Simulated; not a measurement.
# AlN/LiF: band offsets and transmission through a thin layer, part 3 of 5

Is the second crystal in AlN/LiF a barrier for electrons, for holes, or both? The lead is AlN rock salt(001) and the layer set into it LiF rock salt(001), on a common net of side 2.878 Å (+0.0 % and +0.0 % against typed lattice constants near PBE's). Layer spacings come from each crystal relaxed along the normal on that net, and the joins take the mean spacing. The first steps treat the bulk crystals alone. r2SCAN has lattice constants of its own, so the true strain differs.

r2SCAN DFT, plane waves, PAW files (the session's first sound run).

So far, slowest decay in the lead, at its filling level (Å⁻¹): step 6 (T(E) of the stack, stack AlN 9 / LiF 2, barrier thickness …) 0.365.

The structure was built from a prototype and need not be the compound's stable phase.

### Step 7. T(E) of the stack, stack AlN 9 / LiF 4, barrier thickness 7.9 Å

Level of this step: r2SCAN DFT, plane waves, PAW files; ballistic transmission by layer matching, the first crystal as both leads.

System of this step: AlN (9) / LiF (4). The cell holds 26 atoms: 9 N, 9 Al, 4 F and 4 Li. Its edges and angles: a = 2.878 Å, b = 2.878 Å, c = 26.017 Å, α = 86.8°, β = 86.8°, γ = 90.0°. Regions: 0: AlN, 18 atoms (9 N and 9 Al); 1: LiF, 8 atoms (4 F and 4 Li). The structure's axis is c.

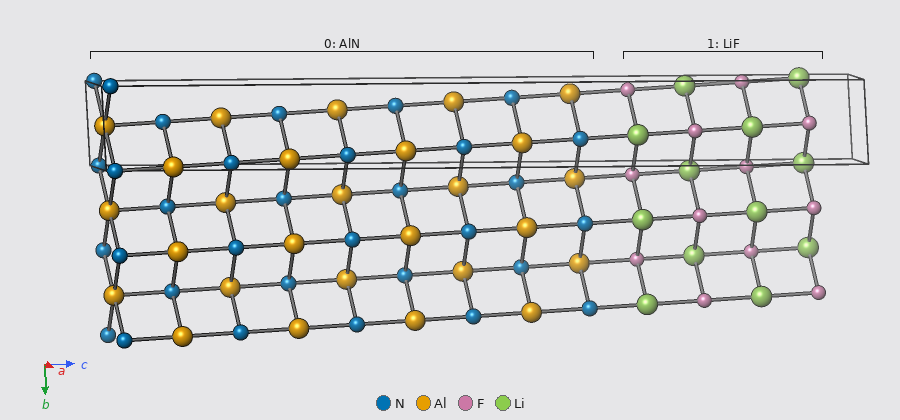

The cell of this step (nitrogen blue, aluminium orange, fluorine pink, lithium green). 1×3×1 cells are drawn. Some periodic images of atoms are drawn too.

A thicker layer on the same net, with the same lead.

The input, input.yaml:

```yaml
crystal:
  lattice:
    - [2.878, 0.0, 0.0]
    - [0.0, 2.878, 0.0]
    - [1.439, 1.439, 25.9374222023]
  atoms:
    - { symbol: "N", position: [0.0, 0.0, 0.0] }
    - { symbol: Al, position: [0.5, 0.5, 0.0] }
    - { symbol: "N", position: [0.4613185872, 0.4613185872, 0.0773628255] }
    - { symbol: Al, position: [-0.0386814128, -0.0386814128, 0.0773628255] }
    - { symbol: "N", position: [-0.0773628255, -0.0773628255, 0.154725651] }
    - { symbol: Al, position: [0.4226371745, 0.4226371745, 0.154725651] }
    - { symbol: "N", position: [0.3839557617, 0.3839557617, 0.2320884765] }
    - { symbol: Al, position: [-0.1160442383, -0.1160442383, 0.2320884765] }
    - { symbol: "N", position: [-0.154725651, -0.154725651, 0.3094513021] }
    - { symbol: Al, position: [0.345274349, 0.345274349, 0.3094513021] }
    - { symbol: "N", position: [0.3065929362, 0.3065929362, 0.3868141276] }
    - { symbol: Al, position: [-0.1934070638, -0.1934070638, 0.3868141276] }
    - { symbol: "N", position: [-0.2320884765, -0.2320884765, 0.4641769531] }
    - { symbol: Al, position: [0.2679115235, 0.2679115235, 0.4641769531] }
    - { symbol: "N", position: [0.2292301107, 0.2292301107, 0.5415397786] }
    - { symbol: Al, position: [-0.2707698893, -0.2707698893, 0.5415397786] }
    - { symbol: "N", position: [-0.3094513021, -0.3094513021, 0.6189026041] }
    - { symbol: Al, position: [0.1905486979, 0.1905486979, 0.6189026041] }
    - { symbol: F, position: [0.1522245809, 0.1522245809, 0.6955508382] }
    - { symbol: Li, position: [-0.3477754191, -0.3477754191, 0.6955508382] }
    - { symbol: F, position: [-0.3857422404, -0.3857422404, 0.7714844808] }
    - { symbol: Li, position: [0.1142577596, 0.1142577596, 0.7714844808] }
    - { symbol: F, position: [0.0762909383, 0.0762909383, 0.8474181234] }
    - { symbol: Li, position: [-0.4237090617, -0.4237090617, 0.8474181234] }
    - { symbol: F, position: [-0.461675883, -0.461675883, 0.9233517659] }
    - { symbol: Li, position: [0.038324117, 0.038324117, 0.9233517659] }
kpoints:
  mp_grid: { grid: [8, 8, 1] }
scf:
  occupations: { method: fixed }
  max_iter: 120
hamiltonian:
  xc: r2scan
output:
  eigenvalues: true
  transmission:
    leads: [[8, 10]]
    kpoints: [[0.0, 0.0]]
    e_range: [-1.5, 7.3]
    de: 0.11
  write_potential: true
  write_density: true
  volumetric_format: npy
  elf: true
```

Launch:

```console
$ dft run input.yaml --threads 4 --pin off --max-ram 10240MiB --backend cpu --events-out ev --progress --plain --runs-dir out
```

Numbers of over 12 decimals in the logs are rounded to 6 here.

Output:

```text
[...]
Crystal: 26 atoms, lattice volume = 214.837 Å³
Basis set: ecut = 500 eV, 5475 PW (Γ), exchange–correlation on 96×96×768 points (64 copies of the dense FFT grid, shifted against one another)
Bands: 82, of which v1, the nominal top of the filled ones, is band 56 counted from 1 (55 counted from 0)
Symmetry: 4 space group operations
k-points: 21 of 64
[...]
SCF iter   1: F=—  HF=-12424.432581 eV  |F-HF|=—  |Δ(HF+E_count)|=         —  Δρ=7.61e-3  dr2=2.14e-1  dr2_τ=1.58e0  ethr=1.77e-3  ⟨swp⟩=5.5  Hψ=6567  notcnv=0  defer=487
[...]
SCF iter   9: F=-12425.731590 eV  HF=-12425.731590 eV  |F-HF|=7.66e-10  |Δ(HF+E_count)|=   2.44e-8  Δρ=2.23e-6  dr2=6.78e-9  dr2_τ=7.96e-10  ethr=8.93e-11  ⟨swp⟩=24.0  Hψ=13670  notcnv=0
SCF 1 converged in 9 iterations: F = -12425.731590 eV  dr2 = 6.78e-9
[...]
transmission: 11 of 36 steps passed
transmission: 19 of 36 steps passed
[...]
transmission: 36 of 36 steps passed
SCF converged after 9 iterations
Free energy (F): -12425.731590 eV
[...]
Internal energy: -12425.731590 eV  (E = F + TS)
E sigma→0 (E₀):  -12425.731590 eV
Fermi energy:    9.609084 eV
[...]
--- Band table (eV; the first three rows and the last of 21) ---
  k-point 0: bands = [... 52 lower, 9.3488, 9.3488, 9.6091, 9.6091, 13.8157, 14.8661, 15.1677, 15.6862, ... 22 higher]
  k-point 1: bands = [... 52 lower, 9.2816, 9.3220, 9.3532, 9.5576, 14.0760, 15.1035, 15.5835, 16.0115, ... 22 higher]
  k-point 2: bands = [... 52 lower, 8.9118, 8.9473, 9.2077, 9.3737, 14.6342, 15.2841, 16.2626, 16.4071, ... 22 higher]
  k-point 20: bands = [... 52 lower, 6.7267, 6.7268, 7.2900, 7.3056, 14.9380, 15.0895, 15.4381, 15.9251, ... 22 higher]
--- Transmission ---
  basis      : 89 plane waves across, 36 finite elements along
  points     : 1, as listed
[...]
channels       : 0.000000e0 a spin
[...]
slowest decay  : 0.3543 /Å at (0.0000, 0.0000)
  junction   : crystal 0 to crystal 0, 8.33 to 32.26 Å
    transmission   : 0.000000e0 a spin
[...]
```

Elapsed: 20 s, on 4 threads of Arm Neoverse V2, shared host; peak memory 1.4 GiB; 77 s of CPU time.

Numbers from this step:

| Quantity | Value |
| --- | --- |
| free energy | -12425.7316 eV |
| Fermi energy | 9.609 eV |
| gap on the k-mesh | 4.207 eV |

One spin. Transmission, mean over the listed wavevectors against energy, zero at the highest filled level on the SCF mesh:

```
energy (eV)  transmission, mean over the listed wavevectors
     -1.500                                          9.2e-7
     -0.950                                          1.1e-6
     -0.510                                          1.0e-6
      0.040                                         4.4e-14
      0.480                                               0
      1.030                                               0
      1.470                                               0
      2.020                                               0
      2.460                                               0
      3.010                                               0
      3.450                                               0
      4.000                                               0
      4.550                                               0
      4.990                                               0
      5.540                                          0.0139
      5.980                                           0.180
      6.200                                           0.860
      6.530                                           0.506
      6.970                                           0.992
```

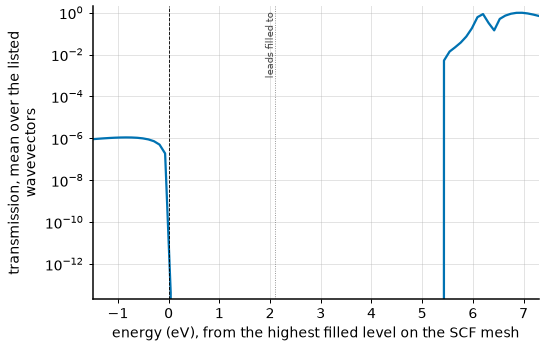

Transmission, mean over the listed wavevectors against energy.

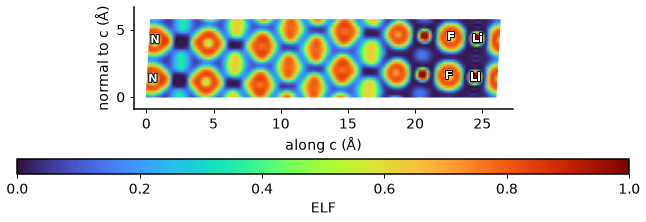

ELF in the ca plane at fractional y = 0.038, with atoms of N and F and Li within 0.2 Å of it. It is the smooth field of the valence electrons, not physical close to the nuclei. The map starts off the cell's origin, so that atoms lie inside it.

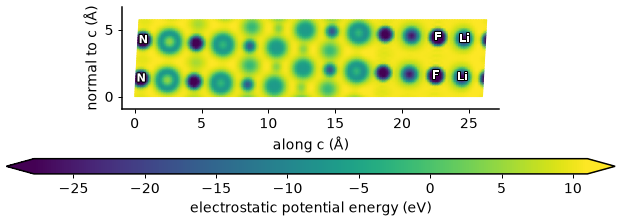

Electrostatic potential energy in the ca plane at fractional y = 0.038, with atoms of N and F and Li within 0.2 Å of it. With pseudopotentials it is smooth inside the atoms' cores, unlike the true potential. The map starts off the cell's origin, so that atoms lie inside it.

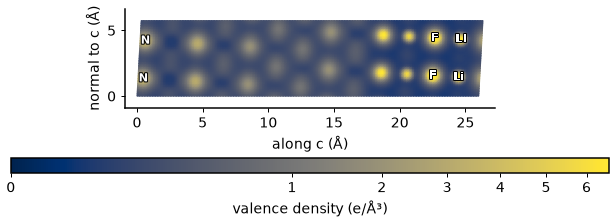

Valence density in the ca plane at fractional y = 0.038, with atoms of N and F and Li within 0.2 Å of it. It is the smooth field of the valence electrons, not physical close to the nuclei. The map starts off the cell's origin, so that atoms lie inside it. The colour scale is stretched toward low values.

At the listed wavevectors the lead's channels close after +0.04 eV and open again at +5.43 eV (grid energies). At +5.63 eV, 0.2 eV over the upper of these grid energies, the mean transmission is 0.021, and at -0.16 eV it is 4.5e-7. In the worse lead the potential repeats within 0.1 meV, which the program lets pass.

### Step 8. Transmission through the layer, stack AlN 9 / LiF 6, barrier thickness 11.84 Å

System of this step: AlN (9) / LiF (6). The cell holds 30 atoms: 9 N, 9 Al, 6 F and 6 Li. Cell: a = 2.878 Å, b = 2.878 Å, c = 29.946 Å, α = 87.2°, β = 87.2°, γ = 90.0°. Regions: 0: AlN, 18 atoms (9 N and 9 Al); 1: LiF, 12 atoms (6 F and 6 Li). The structure's axis is c.

A thicker layer on the same net, with the same lead.

The input, input.yaml:

```yaml
crystal:
  lattice:
    - [2.878, 0.0, 0.0]
    - [0.0, 2.878, 0.0]
    - [1.439, 1.439, 29.876468097]
  atoms:
    - { symbol: "N", position: [0.0, 0.0, 0.0] }
    - { symbol: Al, position: [0.5, 0.5, 0.0] }
    - { symbol: "N", position: [0.466418516, 0.466418516, 0.0671629679] }
    - { symbol: Al, position: [-0.033581484, -0.033581484, 0.0671629679] }
    - { symbol: "N", position: [-0.0671629679, -0.0671629679, 0.1343259358] }
    - { symbol: Al, position: [0.4328370321, 0.4328370321, 0.1343259358] }
    - { symbol: "N", position: [0.3992555481, 0.3992555481, 0.2014889037] }
    - { symbol: Al, position: [-0.1007444519, -0.1007444519, 0.2014889037] }
    - { symbol: "N", position: [-0.1343259358, -0.1343259358, 0.2686518716] }
    - { symbol: Al, position: [0.3656740642, 0.3656740642, 0.2686518716] }
    - { symbol: "N", position: [0.3320925802, 0.3320925802, 0.3358148396] }
    - { symbol: Al, position: [-0.1679074198, -0.1679074198, 0.3358148396] }
    - { symbol: "N", position: [-0.2014889037, -0.2014889037, 0.4029778075] }
    - { symbol: Al, position: [0.2985110963, 0.2985110963, 0.4029778075] }
    - { symbol: "N", position: [0.2649296123, 0.2649296123, 0.4701407754] }
    - { symbol: Al, position: [-0.2350703877, -0.2350703877, 0.4701407754] }
    - { symbol: "N", position: [-0.2686518716, -0.2686518716, 0.5373037433] }
    - { symbol: Al, position: [0.2313481284, 0.2313481284, 0.5373037433] }
    - { symbol: F, position: [0.1980768327, 0.1980768327, 0.6038463346] }
    - { symbol: Li, position: [-0.3019231673, -0.3019231673, 0.6038463346] }
    - { symbol: F, position: [-0.3348842747, -0.3348842747, 0.6697685494] }
    - { symbol: Li, position: [0.1651157253, 0.1651157253, 0.6697685494] }
    - { symbol: F, position: [0.1321546179, 0.1321546179, 0.7356907642] }
    - { symbol: Li, position: [-0.3678453821, -0.3678453821, 0.7356907642] }
    - { symbol: F, position: [-0.4008064895, -0.4008064895, 0.801612979] }
    - { symbol: Li, position: [0.0991935105, 0.0991935105, 0.801612979] }
    - { symbol: F, position: [0.0662324031, 0.0662324031, 0.8675351938] }
    - { symbol: Li, position: [-0.4337675969, -0.4337675969, 0.8675351938] }
    - { symbol: F, position: [-0.4667287043, -0.4667287043, 0.9334574086] }
    - { symbol: Li, position: [0.0332712957, 0.0332712957, 0.9334574086] }
kpoints:
  mp_grid: { grid: [8, 8, 1] }
scf:
  occupations: { method: fixed }
  max_iter: 120
hamiltonian:
  xc: r2scan
output:
  eigenvalues: true
  transmission:
    leads: [[8, 10]]
    kpoints: [[0.0, 0.0]]
    e_range: [-1.5, 7.3]
    de: 0.11
  write_potential: true
  write_density: true
  volumetric_format: npy
```

Output:

```text
[...]
Crystal: 30 atoms, lattice volume = 247.463 Å³
Basis set: ecut = 500 eV, 6353 PW (Γ), exchange–correlation on 96×96×900 points (64 copies of the dense FFT grid, shifted against one another)
Bands: 96, of which v1, the nominal top of the filled ones, is band 66 counted from 1 (65 counted from 0)
Symmetry: 4 space group operations
k-points: 21 of 64
[...]
k-point 20: bands = [... 62 lower, 6.3411, 6.3411, 6.9044, 6.9200, 14.5524, 14.7038, 15.0525, 15.5395, ... 26 higher]
--- Transmission ---
  basis      : 89 plane waves across, 41 finite elements along
  points     : 1, as listed
[...]
channels       : 0.000000e0 a spin
[...]
slowest decay  : 0.3496 /Å at (0.0000, 0.0000)
  junction   : crystal 0 to crystal 0, 8.33 to 36.20 Å
    transmission   : 0.000000e0 a spin
[...]
[key lines of the parts left out:]
SCF converged after 9 iterations
Free energy (F): -14462.384067 eV
Fermi energy:    9.223484 eV
```

Wall time 28 s (4 threads); peak memory 1.7 GiB; 1.8 min of CPU time.

One spin. The transmission, mean over the listed wavevectors by energy, zero at the highest filled level on the SCF mesh:

```
energy (eV)  transmission, mean over the listed wavevectors
     -1.500                                         2.8e-10
     -0.950                                         5.1e-10
     -0.510                                         6.6e-10
      0.040                                               0
      0.480                                               0
      1.030                                               0
      1.470                                               0
      2.020                                               0
      2.460                                               0
      3.010                                               0
      3.450                                               0
      4.000                                               0
      4.550                                               0
      4.990                                               0
      5.430                                           0.649
      5.540                                          0.0593
      5.980                                           0.131
      6.200                                           0.922
      6.530                                           0.557
      6.750                                           0.990
      6.970                                           0.840
```

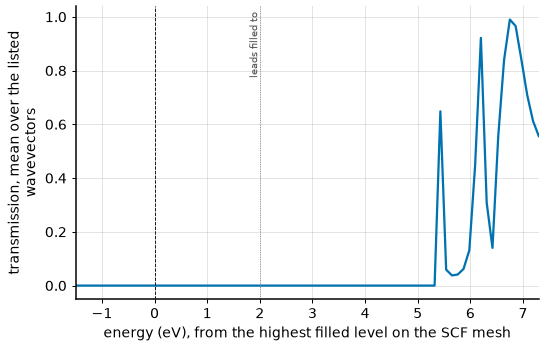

Transmission, mean over the listed wavevectors against energy.

At the listed wavevectors the lead's channels close after +0.04 eV and open again at +5.43 eV (grid energies). At +5.63 eV, 0.2 eV over the upper of these grid energies, the mean transmission is 0.042, and at -0.16 eV it is 3.9e-10. In the worse lead the potential repeats within 0.1 meV, which the program lets pass.

### Step 9. T(E) of the stack, stack AlN 9 / LiF 8, barrier thickness 15.77 Å

System of this step: AlN (9) / LiF (8). The cell holds 34 atoms: 9 N, 9 Al, 8 F and 8 Li. Its edges and angles: a = 2.878 Å, b = 2.878 Å, c = 33.877 Å, α = 87.6°, β = 87.6°, γ = 90.0°. Regions: 0: AlN, 18 atoms (9 N and 9 Al); 1: LiF, 16 atoms (8 F and 8 Li). The structure's axis is c.

A thicker layer on the same net, with the same lead.

The input, input.yaml:

```yaml
crystal:
  lattice:
    - [2.878, 0.0, 0.0]
    - [0.0, 2.878, 0.0]
    - [1.439, 1.439, 33.8155139917]
  atoms:
    - { symbol: "N", position: [0.0, 0.0, 0.0] }
    - { symbol: Al, position: [0.5, 0.5, 0.0] }
    - { symbol: "N", position: [0.4703303006, 0.4703303006, 0.0593393987] }
    - { symbol: Al, position: [-0.0296696994, -0.0296696994, 0.0593393987] }
    - { symbol: "N", position: [-0.0593393987, -0.0593393987, 0.1186787975] }
    - { symbol: Al, position: [0.4406606013, 0.4406606013, 0.1186787975] }
    - { symbol: "N", position: [0.4109909019, 0.4109909019, 0.1780181962] }
    - { symbol: Al, position: [-0.0890090981, -0.0890090981, 0.1780181962] }
    - { symbol: "N", position: [-0.1186787975, -0.1186787975, 0.2373575949] }
    - { symbol: Al, position: [0.3813212025, 0.3813212025, 0.2373575949] }
    - { symbol: "N", position: [0.3516515032, 0.3516515032, 0.2966969937] }
    - { symbol: Al, position: [-0.1483484968, -0.1483484968, 0.2966969937] }
    - { symbol: "N", position: [-0.1780181962, -0.1780181962, 0.3560363924] }
    - { symbol: Al, position: [0.3219818038, 0.3219818038, 0.3560363924] }
    - { symbol: "N", position: [0.2923121044, 0.2923121044, 0.4153757911] }
    - { symbol: Al, position: [-0.2076878956, -0.2076878956, 0.4153757911] }
    - { symbol: "N", position: [-0.2373575949, -0.2373575949, 0.4747151899] }
    - { symbol: Al, position: [0.2626424051, 0.2626424051, 0.4747151899] }
    - { symbol: F, position: [0.2332467613, 0.2332467613, 0.5335064774] }
    - { symbol: Li, position: [-0.2667532387, -0.2667532387, 0.5335064774] }
    - { symbol: F, position: [-0.2958748269, -0.2958748269, 0.5917496539] }
    - { symbol: Li, position: [0.2041251731, 0.2041251731, 0.5917496539] }
    - { symbol: F, position: [0.1750035849, 0.1750035849, 0.6499928303] }
    - { symbol: Li, position: [-0.3249964151, -0.3249964151, 0.6499928303] }
    - { symbol: F, position: [-0.3541180034, -0.3541180034, 0.7082360067] }
    - { symbol: Li, position: [0.1458819966, 0.1458819966, 0.7082360067] }
    - { symbol: F, position: [0.1167604084, 0.1167604084, 0.7664791831] }
    - { symbol: Li, position: [-0.3832395916, -0.3832395916, 0.7664791831] }
    - { symbol: F, position: [-0.4123611798, -0.4123611798, 0.8247223596] }
    - { symbol: Li, position: [0.0876388202, 0.0876388202, 0.8247223596] }
    - { symbol: F, position: [0.058517232, 0.058517232, 0.882965536] }
    - { symbol: Li, position: [-0.441482768, -0.441482768, 0.882965536] }
    - { symbol: F, position: [-0.4706043562, -0.4706043562, 0.9412087124] }
    - { symbol: Li, position: [0.0293956438, 0.0293956438, 0.9412087124] }
kpoints:
  mp_grid: { grid: [8, 8, 1] }
scf:
  occupations: { method: fixed }
  max_iter: 120
hamiltonian:
  xc: r2scan
output:
  eigenvalues: true
  dos: { projected: true, e_range: [-5, 7], de: 0.05 }
  transmission:
    leads: [[8, 10]]
    kpoints: [[0.0, 0.0]]
    e_range: [-1.5, 7.3]
    de: 0.11
  write_potential: true
  write_density: true
  volumetric_format: npy
checkpoint:
  write: b8.run
  compress: false
  write_wavefunctions: false
```

Output:

```text
[...]
Crystal: 34 atoms, lattice volume = 280.090 Å³
Basis set: ecut = 500 eV, 7191 PW (Γ), exchange–correlation on 96×96×1000 points (64 copies of the dense FFT grid, shifted against one another)
Bands: 110, of which v1, the nominal top of the filled ones, is band 76 counted from 1 (75 counted from 0)
Symmetry: 4 space group operations
k-points: 21 of 64
[...]
k-point 20: bands = [... 72 lower, 6.0454, 6.0454, 6.6086, 6.6243, 14.2566, 14.4081, 14.7567, 15.2437, ... 30 higher]
--- Transmission ---
  basis      : 89 plane waves across, 46 finite elements along
  points     : 1, as listed
[...]
channels       : 0.000000e0 a spin
[...]
slowest decay  : 0.3443 /Å at (0.0000, 0.0000)
  junction   : crystal 0 to crystal 0, 8.33 to 40.14 Å
    transmission   : 0.000000e0 a spin
[...]
[key lines of the parts left out:]
SCF converged after 9 iterations
Free energy (F): -16499.036477 eV
Fermi energy:    8.927740 eV
```

It took 34 s on 4 threads; peak memory 2 GiB; 2.2 min of CPU time.

At the listed wavevectors the lead's channels close after +0.04 eV and open again at +5.43 eV (grid energies). At +5.63 eV, 0.2 eV over the upper of these grid energies, the mean transmission is 0.17, and at -0.16 eV it is 3.3e-13. In the worse lead the potential repeats within 0.1 meV, which the program lets pass.

### Step 10. The series together

Times are for 4 threads of Arm Neoverse V2, shared host. Results by setting:

| no. | barrier thickness (Å) | potential step in the lower lead (meV) | time | memory (GiB) |
| --- | --- | --- | --- | --- |
| 1 | 3.96 | 0.1 | 14 s | 1.1 |
| 2 | 7.9 | 0.1 | 20 s | 1.4 |
| 3 | 11.84 | 0.1 | 28 s | 1.7 |
| 4 | 15.77 | 0.1 | 34 s | 2.0 |

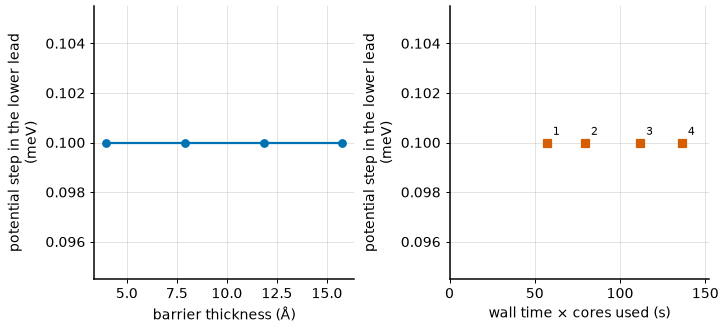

The series as plots; the last panel sets the first result against cost, with the runs numbered as in the table.

The runs together. The transmission, mean over the listed wavevectors by energy, zero at the highest filled level on the SCF mesh:

```
energy (eV)     3.96      7.9    11.84    15.77
     -1.500  0.00329   9.2e-7  2.8e-10  8.9e-14
     -0.950  0.00271   1.1e-6  5.1e-10  2.4e-13
     -0.510  0.00175   1.0e-6  6.6e-10  4.3e-13
      0.040   4.0e-6  4.4e-14        0        0
      0.480        0        0        0        0
      1.030        0        0        0        0
      1.470        0        0        0        0
      2.020        0        0        0        0
      2.460        0        0        0        0
      3.010        0        0        0        0
      3.450        0        0        0        0
      4.000        0        0        0        0
      4.550        0        0        0        0
      4.990        0        0        0        0
      5.540  0.00786   0.0139   0.0593    0.287
      5.980    0.242    0.180    0.131    0.106
      6.200    0.824    0.860    0.922    0.969
      6.530    0.480    0.506    0.557    0.632
      6.750    0.768    0.891    0.990    0.975
      6.970    0.936    0.992    0.840    0.681
```

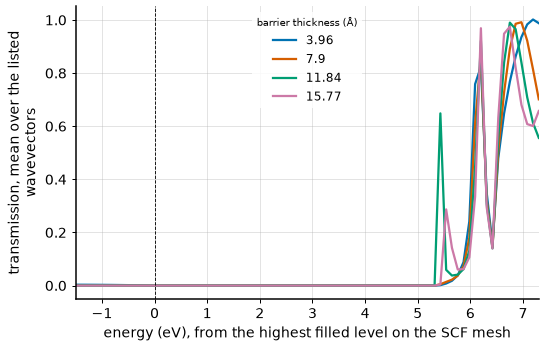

Transmission, mean over the listed wavevectors against energy.

(Continued in part 4 of 5.)

[Logs are printed without paths, hosts, clocks, repeated set-up lines and the standing remarks that a program may print on its own settings, such as how far it seeks lower states.]

[Hosts, paths, dates, database ids (printed as entryN), source tags and the programs' standing remarks are cut or masked in the printed files.]
